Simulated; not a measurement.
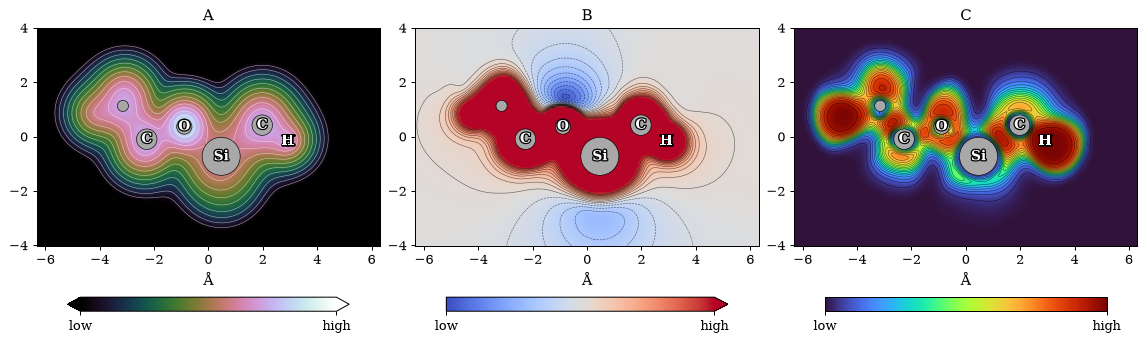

C3H10O2Si: 3 fields on the plane of atoms Si4, C5 and H15, with unlabelled colour scales. Grey discs cover the atomic cores.

The calculation used RKS PBE-D4/6-31G.

Q: Match the panels to the quantities (electron density, electron localisation function and electrostatic potential).

A: Panel A: electron density. Panel B: electrostatic potential (strongly positive close to the atoms, with negative regions outside electron-rich atoms). Panel C: electron localisation function. From the grid: C–O (1.47 Å): ρ is about 1.6 e/Å³ halfway, with its minimum of 1.4 e/Å³ about 0.6 Å from C; the ELF peaks at about 0.85 between the atoms: a shared but strongly polarised pair. Si–O (1.75 Å): the density is about 0.81 e/Å³ at the midpoint; the ELF peaks at about 0.85 between the atoms: a shared but strongly polarised pair.

The PBE-D4/6-31G relaxation behind this (16 atoms in its input) took 40 s of wall time on one thread of Intel Xeon 6975P-C (Granite Rapids), with a peak memory of 0.16 GiB. The host was shared, and the program was a development build.
